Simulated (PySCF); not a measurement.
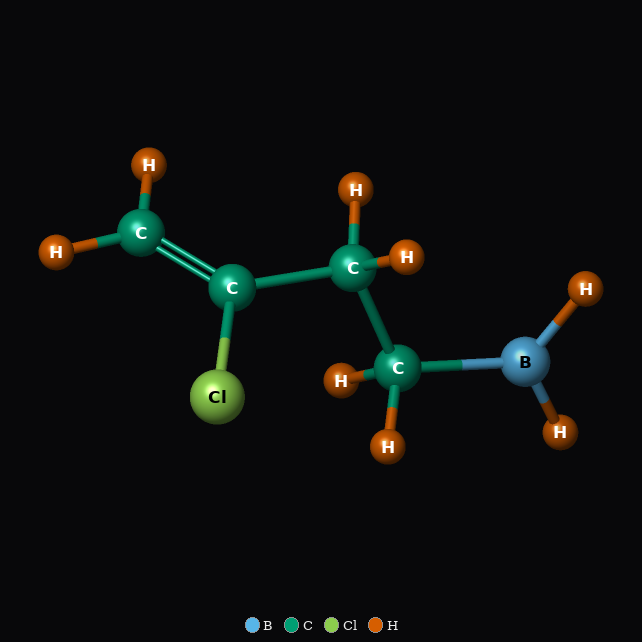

The computed structure is the end point of a GFN2-xTB optimisation. No frequency run is at hand to confirm it as a minimum. Method: ωB97X-D/def2-SVPD, gas phase (PySCF 2.14.0). Excitations: vertical, linear response.

### Estimate the HOMO–LUMO gap.

9.71 eV.

### What is the mean static polarisability?

76.4 bohr³.

### Give the brightest of the 8 lowest singlets at this level.

6.83 eV.

### Give the HOMO energy (Kohn–Sham orbital) at this level.

−9.21 eV.

The geometry is semi-empirical. Around B such bond lengths and angles can be off by a tenth of an ångström or more and by several degrees, and values that hang on the shape move with them.

The TDDFT wB97X-D/def2-SVPD run behind this (14 atoms in its input) took 82 s of wall time on one thread of Intel Xeon at 2.5 GHz, with a peak memory of 0.79 GiB. The host was shared with other jobs.
